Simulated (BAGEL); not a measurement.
# Si3H8 (trisilane) at B3LYP/6-31G(d) (density fitting with cc-pvqz-jkfit, spherical functions)

What is the energy change on altering one bond length of Si3H8 (trisilane) at B3LYP/6-31G* (density fitting with cc-pvqz-jkfit, spherical functions)? 

The calculation is run with BAGEL 1.2.2.

1 further run of the same task is left out (set aside as unsound or not needed).

## (1) The molecule

Si3H8 has 11 atoms, charge 0, and is taken as a singlet. As SMILES, `[SiH3][SiH2][SiH3]`. The coordinates come from a PBE0-D4/def2-TZVP relaxation.

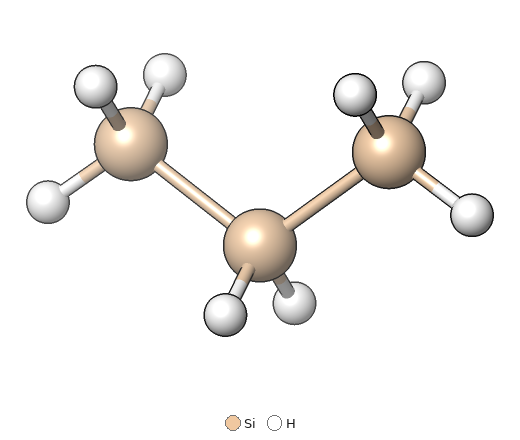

The structure, seen from a chosen angle (silicon light orange, hydrogen white).

## (2) The energy at B3LYP/6-31G(d) (density fitting with cc-pvqz-jkfit, spherical functions)

The input, input.json:

```json
{ "bagel": [

{
  "title": "molecule",
  "basis": "6-31gs.json",
  "df_basis": "cc-pvqz-jkfit",
  "angstrom": true,
  "geometry": [
    { "atom": "Si", "xyz": [      -1.292570,       1.366730,      -0.525270 ] },
    { "atom": "Si", "xyz": [      -0.462570,      -0.807300,      -0.296320 ] },
    { "atom": "Si", "xyz": [       1.631930,      -0.774400,       0.742750 ] },
    { "atom": "H", "xyz": [      -2.625850,       1.367720,      -1.185120 ] },
    { "atom": "H", "xyz": [      -0.354030,       2.180440,      -1.344070 ] },
    { "atom": "H", "xyz": [      -1.422540,       2.000090,       0.814640 ] },
    { "atom": "H", "xyz": [      -0.343400,      -1.440160,      -1.640160 ] },
    { "atom": "H", "xyz": [      -1.410380,      -1.620800,       0.516390 ] },
    { "atom": "H", "xyz": [       1.515950,      -0.154940,       2.090430 ] },
    { "atom": "H", "xyz": [       2.583820,       0.031780,      -0.068050 ] },
    { "atom": "H", "xyz": [       2.179610,      -2.149160,       0.894770 ] }
  ]
},

{
  "title": "ks",
  "xc_func": "b3lyp"
},

{
  "title": "print",
  "file": "orbitals.molden",
  "orbitals": true
}

]}
```

The basis set 6-31G* is read from a file made from the Basis Set Exchange's data (not shown).

Launch:

```sh
$ BAGEL_NUM_THREADS=1 BAGEL input.json > input.out
```

The log of the run:

```text
* using 1 threads per process

  ===============================================================
  ===============================================================

  *** Geometry ***

  { "atom" : "Si", "xyz" : [     -2.442603,      2.582745,     -0.992616 ] },
  { "atom" : "Si", "xyz" : [     -0.874131,     -1.525576,     -0.559964 ] },
  { "atom" : "Si", "xyz" : [      3.083901,     -1.463404,      1.403594 ] },
  { "atom" : "H", "xyz" : [     -4.962137,      2.584616,     -2.239552 ] },
  { "atom" : "H", "xyz" : [     -0.669020,      4.120434,     -2.539924 ] },
  { "atom" : "H", "xyz" : [     -2.688211,      3.779622,      1.539446 ] },
  { "atom" : "H", "xyz" : [     -0.648932,     -2.721508,     -3.099453 ] },
  { "atom" : "H", "xyz" : [     -2.665232,     -3.062868,      0.975836 ] },
  { "atom" : "H", "xyz" : [      2.864730,     -0.292794,      3.950340 ] },
  { "atom" : "H", "xyz" : [      4.882712,      0.060055,     -0.128596 ] },
  { "atom" : "H", "xyz" : [      4.118866,     -4.061324,      1.690870 ] },

  Number of auxiliary basis functions:      852

  Since a DF basis is specified, we compute 2- and 3-index integrals:
    o Being stored without compression. Storage requirement is 0.033 GB

  Number of basis functions:       70
  Number of electrons      :       50

    * METHOD: MOLECULE                             0.81

  *** Kohn-Sham DFT ***

    * Removing 18581 points whose weight is below 1.00e-10
    * Grid points: 145385

  === Nuclear Repulsion ===
   193.1178371177

       - DIIS with orbital gradients will be used.

  === KS iteration (b3lyp / 6-31gs.json) ===
      0       -845.37360048          0.12982349           0.53
      1       -796.97119761          0.11631602           0.50
      2       -829.20290289          0.07628861           0.50
      3       -863.86645513          0.08067179           0.50
      4       -867.81062631          0.05933412           0.50
      5       -872.19502850          0.03578165           0.51
      6       -871.51707293          0.05245834           0.51
      7       -867.60887620          0.06198683           0.51
      8       -872.89053546          0.02362730           0.50
      9       -873.26371034          0.00487254           0.51
     10       -873.27621170          0.00141459           0.50
     11       -873.27739531          0.00015104           0.51
     12       -873.27741016          0.00002398           0.50
     13       -873.27741056          0.00000668           0.50
     14       -873.27741059          0.00000172           0.51
     15       -873.27741059          0.00000020           0.51
     16       -873.27741059          0.00000003           0.51
     17       -873.27741059          0.00000001           0.51
     18       -873.27741059          0.00000001           0.51
    * SCF iteration converged.

    * Permanent dipole moment:
           (    0.015965,     0.027787,     0.010119) a.u.

    * METHOD: KS                                  10.33

    * METHOD: PRINT                                0.01

  ===============================================================
```

It took 11 s on 1 thread of Arm Neoverse V2, shared host; peak memory 0.53 GiB.

## (3) The distorted shape, same level

The input, dft.json:

```json
{ "bagel": [

{
  "title": "molecule",
  "basis": "6-31gs.json",
  "df_basis": "cc-pvqz-jkfit",
  "angstrom": true,
  "geometry": [
    { "atom": "Si", "xyz": [   -1.417083,    1.692868,   -0.559616 ] },
    { "atom": "Si", "xyz": [   -0.462570,   -0.807300,   -0.296320 ] },
    { "atom": "Si", "xyz": [    1.631930,   -0.774400,    0.742750 ] },
    { "atom": "H", "xyz": [   -2.750363,    1.693858,   -1.219466 ] },
    { "atom": "H", "xyz": [   -0.478543,    2.506578,   -1.378416 ] },
    { "atom": "H", "xyz": [   -1.547053,    2.326228,    0.780294 ] },
    { "atom": "H", "xyz": [   -0.343400,   -1.440160,   -1.640160 ] },
    { "atom": "H", "xyz": [   -1.410380,   -1.620800,    0.516390 ] },
    { "atom": "H", "xyz": [    1.515950,   -0.154940,    2.090430 ] },
    { "atom": "H", "xyz": [    2.583820,    0.031780,   -0.068050 ] },
    { "atom": "H", "xyz": [    2.179610,   -2.149160,    0.894770 ] }
  ]
},
{
  "title": "ks",
  "xc_func": "b3lyp"
},
{
  "title": "print",
  "file": "orbitals.molden",
  "orbitals": true
}

]}
```

The basis set 6-31G* is read from a file made from the Basis Set Exchange's data (not shown).

Launch:

```sh
$ BAGEL_NUM_THREADS=1 BAGEL dft.json > dft.out
```

The log of the run:

```text
* using 1 threads per process

  ===============================================================
  ===============================================================

  *** Geometry ***

  { "atom" : "Si", "xyz" : [     -2.677899,      3.199057,     -1.057521 ] },
  { "atom" : "Si", "xyz" : [     -0.874131,     -1.525576,     -0.559964 ] },
  { "atom" : "Si", "xyz" : [      3.083901,     -1.463404,      1.403594 ] },
  { "atom" : "H", "xyz" : [     -5.197433,      3.200928,     -2.304457 ] },
  { "atom" : "H", "xyz" : [     -0.904315,      4.736746,     -2.604829 ] },
  { "atom" : "H", "xyz" : [     -2.923506,      4.395934,      1.474542 ] },
  { "atom" : "H", "xyz" : [     -0.648932,     -2.721508,     -3.099453 ] },
  { "atom" : "H", "xyz" : [     -2.665232,     -3.062868,      0.975836 ] },
  { "atom" : "H", "xyz" : [      2.864730,     -0.292794,      3.950340 ] },
  { "atom" : "H", "xyz" : [      4.882712,      0.060055,     -0.128596 ] },
  { "atom" : "H", "xyz" : [      4.118866,     -4.061324,      1.690870 ] },

  Number of auxiliary basis functions:      852

  Since a DF basis is specified, we compute 2- and 3-index integrals:
    o Being stored without compression. Storage requirement is 0.033 GB

  Number of basis functions:       70
  Number of electrons      :       50

    * METHOD: MOLECULE                             0.80

  *** Kohn-Sham DFT ***

    * Removing 18066 points whose weight is below 1.00e-10
    * Grid points: 145900

  === Nuclear Repulsion ===
   183.6378305173

       - DIIS with orbital gradients will be used.

  === KS iteration (b3lyp / 6-31gs.json) ===
      0       -843.64331681          0.12127116           0.53
      1       -785.96226877          0.12675046           0.51
      2       -760.05804175          0.12781091           0.51
      3       -865.71682198          0.07804083           0.51
      4       -872.21353358          0.03763997           0.50
      5       -873.19170749          0.00894992           0.51
      6       -873.23210800          0.00581294           0.51
      7       -873.26229195          0.00098460           0.51
      8       -873.26304821          0.00023602           0.51
      9       -873.26308515          0.00005151           0.51
     10       -873.26308642          0.00002280           0.51
     11       -873.26308686          0.00000312           0.51
     12       -873.26308686          0.00000077           0.51
     13       -873.26308686          0.00000021           0.51
     14       -873.26308686          0.00000006           0.51
     15       -873.26308686          0.00000001           0.51
    * SCF iteration converged.

    * Permanent dipole moment:
           (    0.014218,     0.017284,     0.008504) a.u.

    * METHOD: KS                                   8.85

    * METHOD: PRINT                                0.01

  ===============================================================
```

It took 9.9 s on 1 thread of Arm Neoverse V2, shared host; peak memory 0.53 GiB.

## (4) Results

At B3LYP/6-31G* (density fitting with cc-pvqz-jkfit, spherical functions):

| quantity | value |
| --- | --- |
| first shape: total energy | -873.27741 Eh |
| first shape: dipole moment | 0.09 D |
| first shape: HOMO energy | -7.74 eV |
| first shape: LUMO energy | 0.02 eV |
| first shape: HOMO–LUMO gap | 7.76 eV |
| distorted shape: total energy | -873.26309 Eh |
| distorted shape: dipole moment | 0.06 D |
| distorted shape: HOMO energy | -7.34 eV |
| distorted shape: LUMO energy | -0.76 eV |
| distorted shape: HOMO–LUMO gap | 6.58 eV |
| energy change with the Si1–Si2 bond stretched from 2.338 to 2.689 Å | 0.390 eV |

With the Si1–Si2 bond stretched from 2.338 to 2.689 Å the energy rises by 0.39 eV (37.6 kJ/mol). The first shape isn't relaxed at this level, so the change isn't measured from a minimum.
